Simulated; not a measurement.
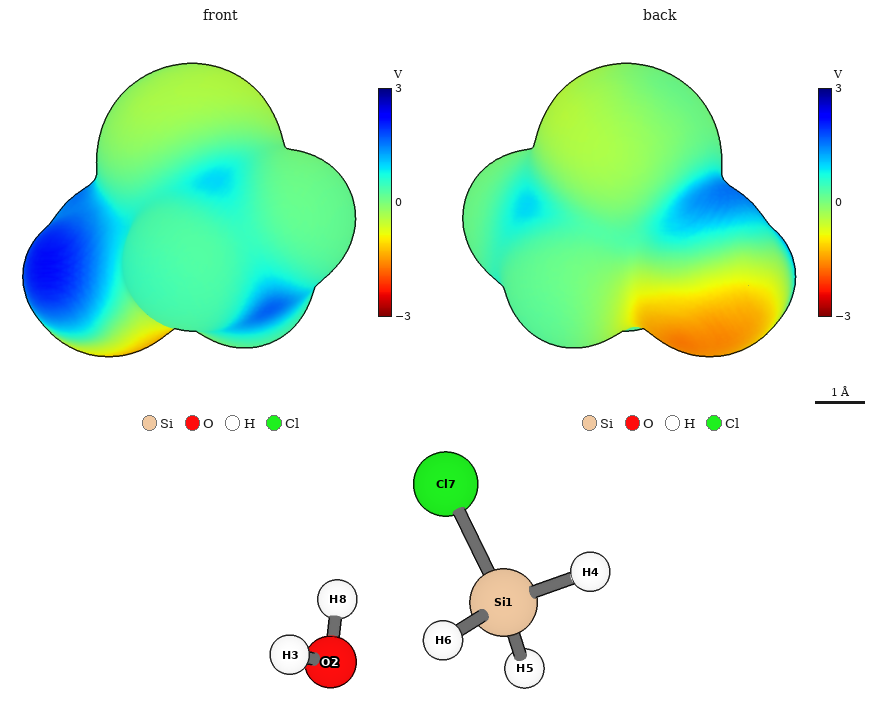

*ClH₃Si···H₂O. The molecular electrostatic potential painted on the density surface at 0.002 e/bohr³, seen from the front and from behind; red is negative and blue positive. The bare structure is drawn below in the same view.*

The calculation used RKS PBE/def2-SVP.

```yaml
atoms:
  - { symbol: Si, position_ang: [0.4307, -0.2489, -0.3982] }
  - { symbol: O, position_ang: [-0.6043, -0.1002, 2.4261] }
  - { symbol: H, position_ang: [-1.2450, -0.8352, 2.3834] }
  - { symbol: H, position_ang: [0.9711, -0.3234, -1.7987] }
  - { symbol: H, position_ang: [0.5339, 1.1543, 0.1015] }
  - { symbol: H, position_ang: [-0.9697, -0.7795, -0.3997] }
  - { symbol: Cl, position_ang: [1.6737, -1.5194, 0.7327] }
  - { symbol: H, position_ang: [0.2437, -0.5783, 2.5276] }
```

Describe the electrostatic potential map.

The most negative region (about −1.6 V) lies over O2, the most positive (about +2.2 V) over H3. O2 is a likely acceptor of a hydrogen bond.

The PBE/def2-SVP relaxation behind this (8 atoms in its input) took 13 s on one thread of Arm Neoverse V1, with a peak memory of 0.14 GiB. The host was shared with other jobs. The program was a development build.
